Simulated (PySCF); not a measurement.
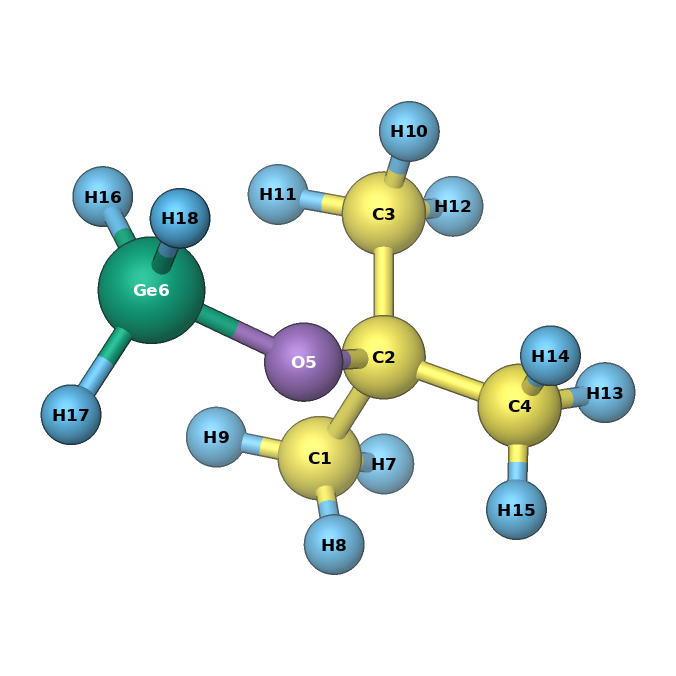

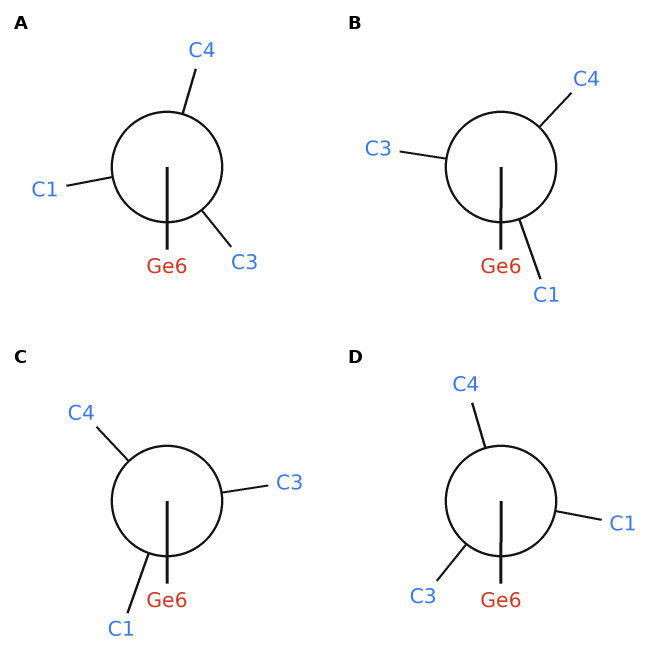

Atoms fade into the background with distance from the viewer. Bonds that would overlap in a projection are set slightly apart. Geometry: a frame of a GFN2-xTB molecular-dynamics simulation, not a minimum.

Which Newman projection shows the view along O5–C2, with O5 in front?

D. The torsion angle Ge6–O5–C2–C1 is −79°, synclinal (gauche).

The PBE0/pcSseg-1 NMR shielding run behind this (18 atoms in its input) took 72 s of wall time on one thread (processor not recorded).
